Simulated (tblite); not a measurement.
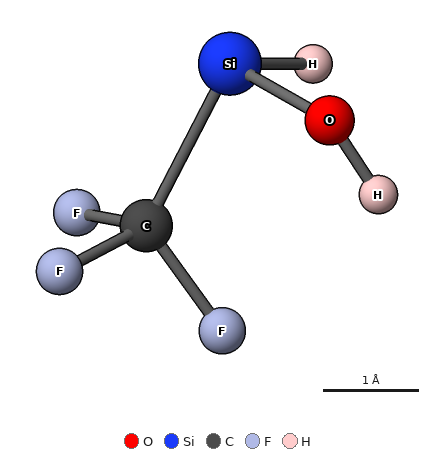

Figure 1. The input geometry (ball-and-stick view, seen at a tilt). Bond lengths as drawn: C–F 1.37 to 1.39 Å, C–Si 2.00 Å, H–O 0.96 Å, H–Si 1.52 Å and O–Si 1.68 Å.

**Molecular dynamics, with input and output: CH2F3OSi (charge −1)**

CH2F3OSi, charge −1, SMILES O[SiH-]C(F)(F)F, computed with GFN2-xTB Langevin dynamics, gas phase (tblite 0.8.0).

## The input
```
{"job": {"kind": "md", "xc": "GFN2-xTB", "basis": "xTB", "temperature": 600, "steps": 2000, "every": 50}, "charge": -1, "multiplicity": 1}
O      1.852755    -0.214810     0.537784
Si     0.684682     0.990264     0.507198
C     -0.924772    -0.117674     0.088880
F     -2.008448     0.642603    -0.268556
F     -1.386676    -0.858270     1.149464
F     -0.835043    -1.056460    -0.930227
H      1.854422    -0.850612    -0.181829
H      0.772136     1.474372    -0.927280
```

The first line tells a small driver script what to run in tblite; the rest is the geometry in Å.

Command:
```bash
OMP_NUM_THREADS=1 python <driver script> task.json out
```

## The program's output
```
t/fs     T/K      E/eV
    0.0   468.1   -635.83904
   25.0   190.8   -635.37088
   50.0   477.8   -635.41931
   75.0   594.0   -635.54284
  100.0   389.3   -635.50261
  125.0   269.0   -635.50773
  150.0   402.0   -635.65267
  175.0   453.8   -635.67815
  200.0   310.7   -635.50539
  225.0   455.8   -635.45595
  250.0   422.1   -635.55480
  275.0   331.0   -635.47125
  300.0   429.9   -635.55511
  325.0   544.1   -635.69416
  350.0   396.8   -635.37118
  375.0   598.5   -635.35243
  400.0   950.8   -635.40935
  425.0   636.2   -635.01328
  450.0   940.1   -635.38629
  475.0   647.6   -635.09741
  500.0   419.2   -635.29931
  525.0   546.7   -635.39463
  550.0   451.8   -635.36561
  575.0   498.2   -635.27331
  600.0   622.6   -635.44947
  625.0   552.7   -635.54093
  650.0   484.9   -635.45514
  675.0   678.4   -635.43370
  700.0   797.7   -635.39292
  725.0   482.1   -635.28989
  750.0   929.7   -635.45548
  775.0   628.4   -635.25531
  800.0   469.0   -635.25703
  825.0   599.1   -635.41369
  850.0   533.3   -635.39502
  875.0   656.9   -635.55660
  900.0   615.1   -635.56507
  925.0   786.7   -635.55187
  950.0   620.3   -635.42773
  975.0   792.0   -635.59264
 1000.0   400.2   -635.38690
```

## Trajectory as extended XYZ (Å, eV, eV/Å), 12 of the 41 frames kept, from step=0 to step=40
```
8
Properties=species:S:1:pos:R:3:forces:R:3 step=0 time_fs=0.0 energy=-635.83904 temperature=468.1
O     1.8528   -0.2148    0.5378    0.0027  -0.0018   0.0033
Si    0.6847    0.9903    0.5072   -0.0029   0.0038  -0.0020
C    -0.9248   -0.1177    0.0889   -0.0039   0.0032  -0.0006
F    -2.0084    0.6426   -0.2686    0.0029   0.0000   0.0000
F    -1.3867   -0.8583    1.1495    0.0001  -0.0019   0.0013
F    -0.8350   -1.0565   -0.9302    0.0015  -0.0006   0.0000
H     1.8544   -0.8506   -0.1818    0.0009  -0.0028  -0.0029
H     0.7721    1.4744   -0.9273   -0.0013   0.0002   0.0008
8
Properties=species:S:1:pos:R:3:forces:R:3 step=4 time_fs=100.0 energy=-635.50261 temperature=389.3
O     1.8297   -0.3244    0.1889    0.4120  -0.2234   0.5188
Si    0.8460    1.0210    0.2838   -0.4409  -0.4352   0.0481
C    -1.0369   -0.1376    0.5153   -0.9203  -0.1142  -1.4702
F    -2.1169    0.7267    0.2381    0.5323  -0.0942   0.4044
F    -1.5191   -0.9161    1.5325    0.3071   0.3233   0.6945
F    -1.2039   -1.0652   -0.5501    0.5292   0.3361   0.0603
H     1.4591   -1.1244   -0.1750   -0.0578  -0.0431  -0.1697
H     0.6401    1.1256   -1.1987   -0.3615   0.2508  -0.0861
8
Properties=species:S:1:pos:R:3:forces:R:3 step=7 time_fs=175.0 energy=-635.67815 temperature=453.8
O     1.7618   -0.4171   -0.0225   -0.2082  -0.6459  -0.4275
Si    0.7501    0.8546    0.3782   -0.2530   0.1668  -0.2075
C    -1.0347   -0.1030    0.2829    1.0793   0.6721  -0.5279
F    -2.1209    0.7552    0.2529    0.0818  -0.5624   0.8255
F    -1.0692   -0.9685    1.3488   -1.0153   0.1992  -0.1443
F    -1.2861   -0.8884   -0.8231    0.0126  -0.4129   0.0312
H     1.4541   -1.0993   -0.6547    0.2096   0.6400   0.4222
H     0.4845    1.5286   -0.9624    0.0933  -0.0569   0.0282
8
Properties=species:S:1:pos:R:3:forces:R:3 step=11 time_fs=275.0 energy=-635.47125 temperature=331.0
O     1.8745   -0.7297   -0.0601   -0.0646   1.6982   1.2330
Si    0.7579    0.5498    0.4185    1.0720  -0.0925  -0.9178
C    -0.9569   -0.3751    0.2394    0.2876   1.3835   0.3497
F    -1.9270    0.5345    0.6769   -0.1896   0.0439  -0.9670
F    -1.2294   -1.3816    1.0425    0.0561  -1.8877   1.3757
F    -1.2863   -0.8754   -0.9780   -0.6409   0.2464  -0.7017
H     1.3791   -1.3597   -0.5192   -0.6073  -1.3361  -1.0086
H     0.5315    1.1468   -1.0446    0.0867  -0.0556   0.6367
8
Properties=species:S:1:pos:R:3:forces:R:3 step=15 time_fs=375.0 energy=-635.35243 temperature=598.5
O     1.8127   -0.7911    0.3476   -0.4643   0.1779   0.0650
Si    0.6705    0.5492    0.2411    1.4342  -0.4695  -0.3564
C    -0.8874   -0.5474   -0.0222   -2.7357   1.3138  -0.9576
F    -2.0954    0.3132   -0.0442    1.2735  -0.2033   0.8716
F    -1.0725   -1.3191    1.0510   -0.2652  -0.4949  -0.1908
F    -1.3308   -1.2481   -1.1553    1.0353  -0.8818   0.2881
H     1.5776   -1.6877    0.0638   -0.0409   0.7127   0.0189
H     0.9366    0.9576   -1.2110   -0.2368  -0.1548   0.2611
8
Properties=species:S:1:pos:R:3:forces:R:3 step=18 time_fs=450.0 energy=-635.38629 temperature=940.1
O     1.7647   -0.6557    0.1561   -0.0258  -0.1353   0.0168
Si    0.6065    0.5156   -0.1507    0.1132   0.1523  -0.5684
C    -1.0247   -0.5847   -0.3052   -1.3357  -0.2234  -2.8118
F    -2.1772    0.0725   -0.7205   -0.2003   1.9566   1.3769
F    -1.4085   -1.3130    0.7160   -0.1266  -0.4670   1.5997
F    -1.2192   -1.5091   -1.3793    1.7862  -1.3331  -0.3102
H     1.8207   -1.4340   -0.4091   -0.0618   0.1458   0.0310
H     0.7636    0.6918   -1.7198   -0.1492  -0.0959   0.6661
8
Properties=species:S:1:pos:R:3:forces:R:3 step=22 time_fs=550.0 energy=-635.36561 temperature=451.8
O     1.6802   -0.2289   -0.2645    0.4252   2.0814   1.1310
Si    0.3558    0.7006   -0.5061   -1.2393  -0.0162  -0.2206
C    -1.3402   -0.8729   -0.3806    1.6602   1.0129   1.1094
F    -2.3730   -0.2963   -0.9999   -1.3563   0.6571  -0.3915
F    -1.8180   -1.2633    0.8906   -0.0816   0.5445   0.1138
F    -1.2503   -2.0784   -0.9607    0.5051  -1.4781  -1.0771
H     1.7665   -1.0925   -0.5333    0.1364  -2.5568  -1.0076
H     0.2533    0.7490   -2.0543   -0.0497  -0.2448   0.3427
8
Properties=species:S:1:pos:R:3:forces:R:3 step=25 time_fs=625.0 energy=-635.54093 temperature=552.7
O     1.4758   -0.1775    0.1203   -0.3695   0.2675  -0.1329
Si    0.1322    0.5621   -0.6441    1.1380  -0.1049  -0.6323
C    -1.1819   -0.8646   -0.4882    1.1876  -1.0191   0.5985
F    -2.3958   -0.6211   -0.9502   -1.2305   0.7056   0.1896
F    -1.2609   -1.1185    0.8958   -0.6018  -0.0487  -0.8298
F    -0.9854   -2.1506   -1.0197    0.4470  -0.0508   0.2388
H     1.7018   -1.1171    0.1248   -0.3600   0.2942  -0.3007
H     0.4465    0.3301   -2.2471   -0.2107  -0.0439   0.8688
8
Properties=species:S:1:pos:R:3:forces:R:3 step=29 time_fs=725.0 energy=-635.28989 temperature=482.1
O     1.5706    0.2087    0.6405   -0.8824  -0.4919   0.0074
Si    0.3014    0.2490   -0.5158    1.4343   1.1501  -0.5328
C    -1.0986   -1.0643   -0.3463    1.1533  -2.5189   1.0197
F    -2.3557   -0.6839   -0.4520   -0.7251   0.2335  -1.0951
F    -1.1824   -1.7672    0.8786    0.4504   0.1258  -0.2881
F    -0.8136   -2.1593   -1.2673   -1.2611   1.0043   0.7514
H     1.8034   -0.6739    0.9504    0.1034   0.1671  -0.0490
H     1.0311   -0.6166   -1.5693   -0.2728   0.3300   0.1865
8
Properties=species:S:1:pos:R:3:forces:R:3 step=33 time_fs=825.0 energy=-635.41369 temperature=599.1
O     1.2330    0.5088    1.0210    0.2289  -2.0587   1.1404
Si    0.3215    0.1896   -0.3688   -0.0970   0.3923   0.2876
C    -1.0845   -1.2529    0.0995   -0.6232   0.9408  -1.0831
F    -2.3695   -0.7661    0.2248   -0.2442   1.0883   0.7099
F    -0.9936   -2.0315    1.2013    0.3848  -0.8655   0.1766
F    -1.3693   -2.0208   -1.0221    1.0541  -0.8979   0.1243
H     1.5712   -0.3390    1.4978   -0.6480   1.9754  -0.9170
H     1.3364   -0.7221   -0.9347   -0.0552  -0.5747  -0.4388
8
Properties=species:S:1:pos:R:3:forces:R:3 step=36 time_fs=900.0 energy=-635.56507 temperature=615.1
O     0.5690    0.5430    1.0958    0.1485  -0.8571   0.4210
Si    0.1323    0.1647   -0.5083   -0.3815  -0.5374   0.9462
C    -1.3340   -1.2259    0.1194    0.6172   0.7549  -0.6621
F    -2.4870   -0.7167    0.6140   -0.5469   0.4186   0.0405
F    -0.9923   -2.1170    1.1463   -0.0581  -0.3728  -0.9386
F    -1.7645   -1.8751   -1.0536    0.2266  -0.4920   1.0660
H     0.5776   -0.1634    1.7951   -0.0027   0.8614  -1.0909
H     1.0073   -1.0269   -0.9289   -0.0030   0.2244   0.2179
8
Properties=species:S:1:pos:R:3:forces:R:3 step=40 time_fs=1000.0 energy=-635.38690 temperature=400.2
O     0.1184    0.3376    0.8010    0.4308   1.3448   0.3395
Si   -0.4349    0.0023   -0.7374   -0.5695  -0.4363   0.6929
C    -1.6534   -1.3748    0.1643    0.5727  -1.9697   0.5743
F    -2.6362   -0.7859    0.8050   -1.7618   1.3638  -0.0882
F    -1.1858   -2.1234    1.3355    0.8434   0.0279  -0.8152
F    -2.2558   -2.4310   -0.5358    0.1015   0.5772  -0.1494
H     0.0985   -0.2724    1.5300   -0.0216  -0.3483  -0.0794
H     0.5880   -0.9822   -1.0901    0.4045  -0.5592  -0.4745
```

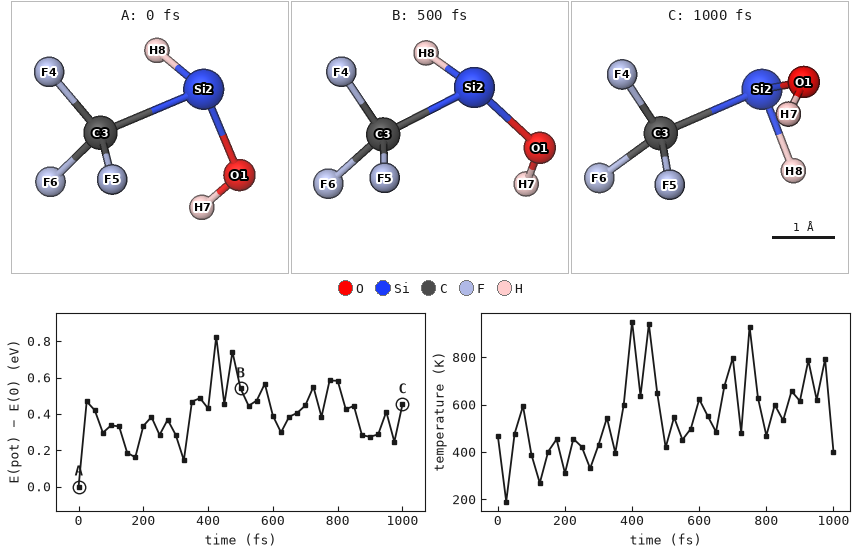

Figure 2. Frames of the molecular dynamics (ball-and-stick, seen at a tilt) above the curves, on which the letters mark them. The trajectory kept here has 41 frames over 1000 fs. The temperature starts at 468 K, ranges from 191 to 951 K and averages 598 K over the second half. The potential energy ends 0.452 eV above its first value. After an unweighted best fit of the last frame on the first, the root-mean-square displacement is 1.14 Å.

## Summary

```csv
quantity,value
outcome,finished
mean temperature over the second half,598 K
trajectory,"41 frames kept, 1000 fs"
hardware,"1 CPU thread, shared host"
wall time,19 s
peak memory,0.18 GiB
```

Hardware used: one thread of Intel Xeon at 2.5 GHz. The machine was shared with other jobs.
